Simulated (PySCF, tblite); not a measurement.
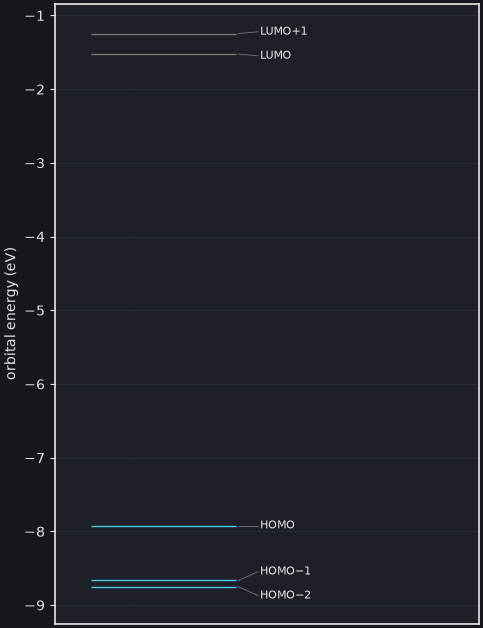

Kohn-Sham orbital energies near the frontier, B3LYP/def2-SVPD, PySCF 2.14.0, at a GFN2-xTB geometry (a minimum by its frequencies), isolated molecule; empty levels in grey, levels within 0.03 eV side by side.

### Which molecule has this level scheme?
A. AlBr₂F, SMILES [F][Al]([Br])[Br], singlet
B. C₂AlBr₂F₃, SMILES FC(F)=[C](F)[Al]([Br])[Br], singlet
C. C₂H₆FPSi₂, SMILES C#C[Si@@H](F)P[SiH3]
D. C₅H₈B₂F₂, SMILES BC1=CC[C@@H]1CB(F)F

Option B. HOMO −7.92 eV, LUMO −1.52 eV, separation 6.40 eV.

Note: the tight-binding geometry is rougher than a DFT one and adds to the error; spin-orbit coupling is left out, and with Br it can shift these levels and split any degenerate set; one conformer of a flexible molecule.
